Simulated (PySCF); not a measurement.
# Si$_{12}$P$_{18}$H$_{36}$: NMR shielding calculation

- system: Si$_{12}$P$_{18}$H$_{36}$
- method: GIAO KT3/pcSseg-1 NMR shielding, non-relativistic, gas phase (PySCF 2.14.0)

The geometry comes from this level: GFN2-xTB. Figures and captions count atoms from 1; the log counts them from 0 in places.

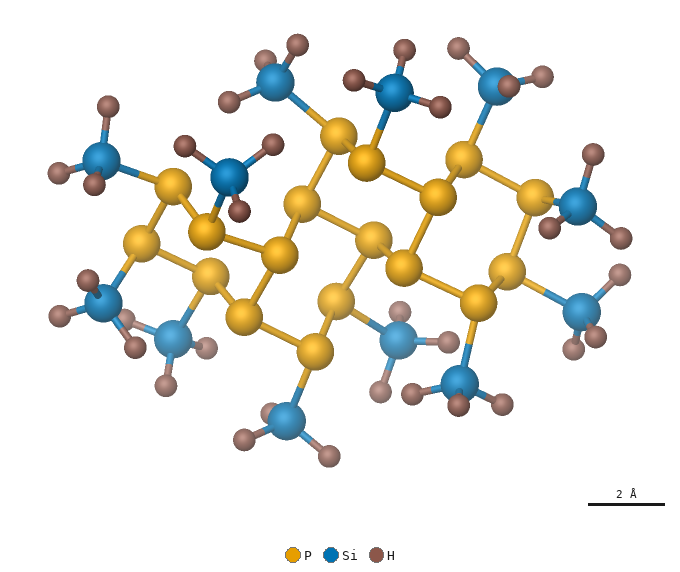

*The structure (ball-and-stick view, seen at a tilt).*

Summary:

- outcome: converged
- total energy: −9714.001947 hartree
- HOMO: −5.07 eV
- LUMO: −2.79 eV
- dipole moment: 1.15 D
- isotropic shielding, P: 321.6 to 502.8 ppm
- isotropic shielding, Si: 427.8 to 460.4 ppm
- isotropic shielding, H: 25.7 to 28.1 ppm
- hardware: 4 CPU threads, shared host
- wall time: 70 s (CPU time 3.9 min)
- peak memory: 2.2 GiB

The input:
```
{"job": {"kind": "nmr", "xc": "KT3", "basis": "pcSseg-1", "pop": false}, "charge": 0, "multiplicity": 1}
P     -2.362079    -1.283068    -0.829946
P     -2.722059    -0.747646     3.724008
P     -2.489880     0.795424    -1.518011
P     -2.239777     1.293312     3.070138
P      0.874235    -1.107306    -0.731309
P      2.411121    -1.296145     0.816416
P      1.074612    -1.017275    -5.178041
P      2.735133    -0.604477    -3.820569
P     -0.816932    -1.128417     0.714099
P     -0.542966    -1.268410    -3.733448
P      0.574685    -1.373106     3.719787
P     -1.101152    -1.205521     5.111274
P      2.262001     1.396382    -3.045342
P      0.769802     1.023316    -1.474764
P     -0.852833     0.819471    -2.976642
P      2.530421     0.759510     1.570524
P      0.883398     0.738733     3.018549
P     -0.722197     0.983717     1.507376
Si    -4.259443    -1.715754     0.295628
H     -4.169903    -3.160578     0.508012
H     -5.327277    -1.382571    -0.657885
H     -4.510374    -1.008784     1.552435
Si    -4.352445    -0.329028     5.223624
H     -5.552495    -0.898735     4.600628
H     -4.536720     1.111092     5.451067
H     -4.016606    -1.002256     6.481441
Si    -4.274781     0.810626    -2.886976
H     -4.688782    -0.503342    -3.385337
H     -3.938741     1.704140    -3.998108
H     -5.338383     1.398877    -2.063202
Si    -4.017874     2.019110     1.897217
H     -4.243017     1.443464     0.568286
H     -3.739949     3.453467     1.802251
H     -5.190863     1.762857     2.743520
Si     4.312174    -1.655251    -0.328919
H      4.322001    -3.113047    -0.455625
H      5.389141    -1.203759     0.562971
H      4.469697    -1.011574    -1.632611
Si     0.669614     0.866314    -6.384897
H      0.362472     2.078486    -5.618218
H     -0.473759     0.469092    -7.215828
H      1.890256     1.051134    -7.179573
Si     4.301409    -0.089881    -5.357995
H      3.998768    -0.848837    -6.574753
H      5.557725    -0.541520    -4.748083
H      4.347413     1.351633    -5.640599
Si    -2.218293    -1.512740    -5.223383
H     -3.222795    -2.324686    -4.529453
H     -1.670853    -2.250716    -6.363534
H     -2.819969    -0.250031    -5.678276
Si     2.182715    -1.614058     5.284354
H      3.210772    -2.435203     4.637046
H      1.582672    -2.336965     6.407699
H      2.760293    -0.347870     5.759532
Si    -0.752837     0.631811     6.414546
H      0.361783     1.462421     5.942270
H     -0.431871     0.007511     7.702578
H     -1.992184     1.414333     6.489437
Si     4.071173     2.052371    -1.880807
H      4.241180     1.494179    -0.536288
H      3.870813     3.502057    -1.823599
H      5.238640     1.723488    -2.708888
Si     4.303376     0.711116     2.953982
H      3.973761     1.577729     4.087273
H      5.377737     1.312881     2.156209
H      4.695564    -0.620948     3.418055
```

The first line tells a small driver script what to run in PySCF; the rest is the geometry in Å.

Launch command:
```bash
OMP_NUM_THREADS=4 python <driver script> task.json out
```

What the program printed:
```
start: PBE on a coarse grid of 67171 points
cycle   1  E = -9634.8688354872  dE =  2.301e+00  |g| = 5.031e-01  |ddm| = 9.123e+00
cycle   2  E = -9634.8550916483  dE =  1.374e-02  |g| = 4.763e-01  |ddm| = 1.822e+00
cycle   3  E = -9634.8678559658  dE = -1.276e-02  |g| = 4.235e-01  |ddm| = 1.780e+00
cycle   4  E = -9634.9239648184  dE = -5.611e-02  |g| = 1.285e-01  |ddm| = 1.062e+00
cycle   5  E = -9634.9291656144  dE = -5.201e-03  |g| = 3.367e-02  |ddm| = 3.183e-01
cycle   6  E = -9634.9294896050  dE = -3.240e-04  |g| = 1.496e-02  |ddm| = 9.917e-02
cycle   7  E = -9634.9295511240  dE = -6.152e-05  |g| = 7.566e-03  |ddm| = 4.275e-02
final grid: 495565 points
cycle   8  E = -9713.9795259984  dE = -1.667e-01  |g| = 6.511e-01  |ddm| = 1.538e+00
cycle   9  E = -9713.9867719220  dE = -7.246e-03  |g| = 3.361e-01  |ddm| = 9.148e-01
cycle  10  E = -9713.9780109461  dE =  8.761e-03  |g| = 2.589e-01  |ddm| = 9.642e-01
cycle  11  E = -9714.0013770554  dE = -2.337e-02  |g| = 4.018e-02  |ddm| = 5.930e-01
cycle  12  E = -9714.0018871344  dE = -5.101e-04  |g| = 1.362e-02  |ddm| = 1.027e-01
cycle  13  E = -9714.0019407579  dE = -5.362e-05  |g| = 4.361e-03  |ddm| = 3.536e-02
cycle  14  E = -9714.0019471948  dE = -6.437e-06  |g| = 1.632e-03  |ddm| = 1.183e-02
cycle  15  E = -9714.0019469984  dE =  1.964e-07  |g| = 9.691e-04  |ddm| = 4.487e-03
cycle  16  E = -9714.0019441621  dE =  2.836e-06  |g| = 2.837e-04  |ddm| = 2.343e-03
cycle  17  E = -9714.0019469636  dE = -2.802e-06  |g| = 8.937e-05  |ddm| = 6.804e-04
converged SCF energy = -9714.0019469636

GIAO shielding tensors (ppm)
atom      isotropic    diamagn.    paramagn.     s11        s22        s33       span
  0 P      435.669     973.769    -538.100    347.905    423.615    535.488    187.583
  1 P      498.750     975.594    -476.844    420.872    526.817    548.562    127.690
  2 P      453.878     974.339    -520.461    391.144    441.051    529.438    138.294
  3 P      413.400     976.815    -563.415    312.571    437.679    489.951    177.380
  4 P      322.936     967.418    -644.483    251.063    306.112    411.632    160.568
  5 P      433.824     973.580    -539.756    346.257    426.871    528.343    182.086
  6 P      434.999     977.050    -542.051    354.891    430.102    520.003    165.112
  7 P      502.753     975.328    -472.574    427.049    520.315    560.897    133.848
  8 P      321.589     967.363    -645.774    254.515    307.374    402.877    148.362
  9 P      466.827     973.734    -506.907    401.110    428.860    570.511    169.401
 10 P      461.863     973.308    -511.444    392.965    425.268    567.358    174.392
 11 P      433.182     976.828    -543.646    359.228    411.818    528.502    169.274
 12 P      425.396     976.205    -550.809    316.743    441.955    517.491    200.748
 13 P      340.979     967.466    -626.487    238.446    319.979    464.512    226.067
 14 P      330.110     974.153    -644.043    264.497    325.571    400.263    135.766
 15 P      450.720     974.084    -523.364    384.241    440.210    527.709    143.468
 16 P      324.897     974.003    -649.107    254.515    314.268    405.906    151.391
 17 P      347.867     967.511    -619.644    246.130    325.919    471.552    225.423
 18 Si     441.558     886.089    -444.531    416.293    440.310    468.071     51.778
 19 H       27.309      32.272      -4.963     23.643     25.156     33.129      9.486
 20 H       27.998      32.668      -4.670     23.247     27.657     33.090      9.842
 21 H       26.700      34.334      -7.634     20.592     26.816     32.691     12.099
 22 Si     427.798     887.460    -459.662    396.529    417.249    469.617     73.088
 23 H       27.600      31.777      -4.177     22.662     26.132     34.004     11.342
 24 H       27.864      32.850      -4.987     24.742     26.215     32.634      7.892
 25 H       27.964      32.042      -4.078     23.793     26.604     33.493      9.700
 26 Si     434.209     887.619    -453.411    403.622    427.803    471.200     67.578
 27 H       27.782      33.884      -6.102     24.447     26.887     32.011      7.565
 28 H       27.760      34.140      -6.380     24.076     26.654     32.549      8.472
 29 H       27.643      32.322      -4.679     22.641     26.630     33.658     11.017
 30 Si     442.720     886.814    -444.094    423.781    438.357    466.023     42.242
 31 H       26.840      34.884      -8.044     20.235     27.081     33.206     12.971
 32 H       27.387      32.858      -5.470     23.901     25.196     33.065      9.164
 33 H       28.092      33.883      -5.791     23.515     27.461     33.300      9.785
 34 Si     443.238     886.062    -442.824    419.377    442.063    468.273     48.896
 35 H       27.333      32.164      -4.831     23.421     25.239     33.339      9.918
 36 H       28.014      32.560      -4.545     23.320     27.806     32.918      9.598
 37 H       26.615      34.114      -7.499     20.247     26.659     32.939     12.693
 38 Si     460.373     887.846    -427.473    447.512    455.300    478.305     30.793
 39 H       25.730      34.525      -8.794     21.880     27.138     28.173      6.293
 40 H       27.975      32.313      -4.339     23.414     27.543     32.966      9.552
 41 H       27.897      32.774      -4.877     23.141     27.146     33.406     10.265
 42 Si     428.297     887.550    -459.253    397.153    419.819    467.919     70.766
 43 H       27.848      32.757      -4.909     23.888     26.295     33.362      9.475
 44 H       27.578      31.980      -4.402     22.707     26.155     33.873     11.166
 45 H       27.779      33.024      -5.245     24.978     25.764     32.596      7.618
 46 Si     432.301     887.585    -455.284    401.283    426.230    469.389     68.106
 47 H       27.508      33.869      -6.361     22.930     26.873     32.721      9.791
 48 H       27.891      33.299      -5.408     23.995     26.176     33.502      9.507
 49 H       27.644      33.912      -6.268     24.823     26.301     31.808      6.985
 50 Si     434.013     887.148    -453.135    402.216    424.426    475.397     73.181
 51 H       27.522      33.373      -5.851     22.949     26.592     33.023     10.074
 52 H       27.904      33.239      -5.335     23.766     26.429     33.517      9.751
 53 H       27.727      32.800      -5.074     24.981     26.282     31.918      6.936
 54 Si     440.395     887.103    -446.708    418.709    432.113    470.362     51.653
 55 H       26.532      34.376      -7.844     22.381     28.067     29.148      6.767
 56 H       27.626      32.383      -4.758     23.881     24.849     34.147     10.266
 57 H       27.466      34.156      -6.689     23.160     27.562     31.677      8.518
 58 Si     443.805     886.606    -442.802    425.935    440.223    465.257     39.322
 59 H       26.791      34.591      -7.799     20.081     27.036     33.257     13.176
 60 H       27.391      32.631      -5.240     23.688     25.250     33.236      9.548
 61 H       28.124      33.655      -5.531     23.647     27.507     33.218      9.571
 62 Si     434.493     887.430    -452.937    402.347    429.442    471.689     69.343
 63 H       27.722      33.740      -6.018     24.010     26.629     32.527      8.518
 64 H       27.633      32.257      -4.625     22.653     26.551     33.694     11.041
 65 H       27.855      33.659      -5.804     24.489     26.988     32.088      7.598
```

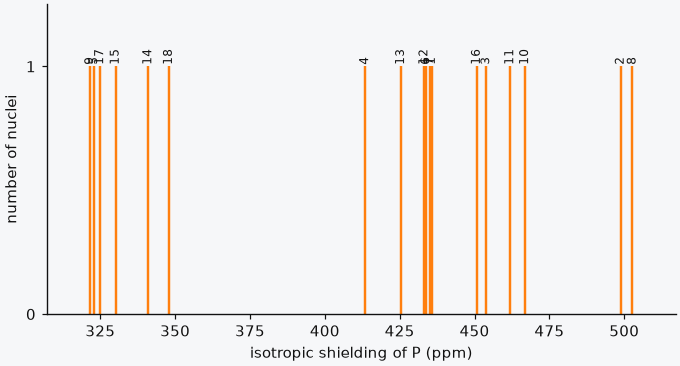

*Isotropic shieldings of the phosphorus nuclei in this fixed geometry, labelled by atom number; shielding grows to the right, so chemical shift grows to the left.*

The least shielded is P9 (321.6 ppm), the most shielded P8 (502.8 ppm).

Hardware used: 4 threads of Arm Neoverse V2. The machine was shared with other jobs.
